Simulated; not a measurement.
# H_i in MgS: formation energy and charge states

An H interstitial, placed in a void with 4 neighbours (H_i) in MgS (F4̄3m), in a supercell of 72 atoms. The energies are PBEsol results of an electronic-structure code. Formation energies are given with chemical potentials of the pure elements. Each straight piece belongs to one charge state, whose charge is the slope; dots mark the transition levels.

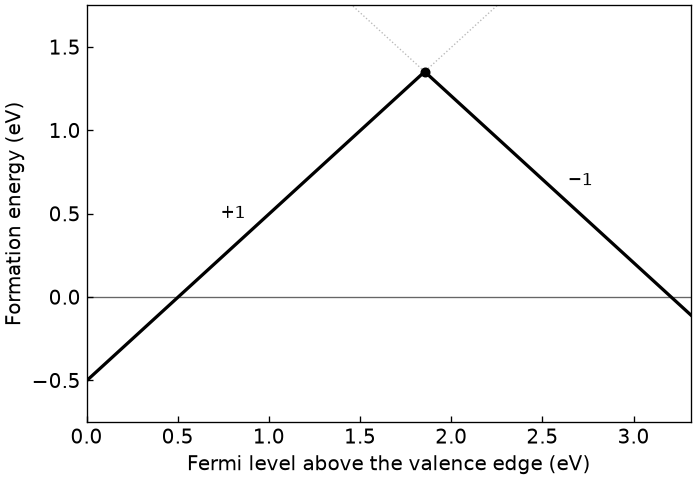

From the valence edge to the conduction edge the lowest charge state goes +1 → −1. The transition level is ε(+1/−1) = 1.85 eV above the valence edge. 0 is never the lowest state: the defect goes from +1 straight to −1, which is called negative-U behaviour.

Charge states from +1 to −1 were run. Only this site was run; in some charge states another one may be lower. The corrections for finite cell size reach 0.24 eV. PBEsol gives a gap of 3.32 eV, probably less than the measured one, and it can misplace deep levels by an eV or more. H is taken from the pure element. If one of its compounds is more stable under these conditions, the defect costs more, by the same amount in every charge state. Whether MgS takes this structure at room conditions isn't tested here.

Unless a measurement is named, the values are calculated.

Wall times in the study that this comes from, which may hold more runs than are used here, all on 4 threads of Arm Neoverse V2, shared host:

| run | level | formula | atoms | charge | k-mesh | cutoff | wall time |
| --- | --- | --- | --- | --- | --- | --- | --- |
| cell relaxation | PBEsol | MgS | 2 | 0 | 9×9×9 | 420 eV | 0.85 s |
| DFPT phonons | PBEsol | MgS | 2 | 0 | 7×7×7 | 420 eV | 8 s |
| relaxation of atoms | PBEsol | Mg36HS36 | 73 | -1 | 1×1×1 | 420 eV | 1.7 min |
| relaxation of atoms | PBEsol, spin-polarised | Mg36HS36 | 73 | 0 | 1×1×1 | 420 eV | 2.7 min |
| relaxation of atoms | PBEsol | Mg36HS36 | 73 | +1 | 1×1×1 | 420 eV | 7.3 min |
| relaxation of atoms | PBEsol | MgS | 2 | 0 | 3×3×4 | 420 eV | 0.71 s |
| SCF, from a saved state | PBEsol | Mg36HS36 | 73 | -1 | 1×1×1 | 420 eV | 25 s |
| SCF and fields at the nuclei, from a saved state | PBEsol, spin-polarised | Mg36HS36 | 73 | 0 | 1×1×1 | 420 eV | 56 s |
| SCF, from a saved state | PBEsol | Mg36HS36 | 73 | +1 | 1×1×1 | 420 eV | 25 s |
| SCF and bands | PBEsol | MgS | 2 | 0 | 3×3×4 | 420 eV | 2.6 s |
| place-levels (post-processing) | PBEsol | Mg36HS36 | 73 | 0 | – | – | 0.17 s |

Each time is that of one step. Some steps read the files of earlier runs, which need not all be listed here.
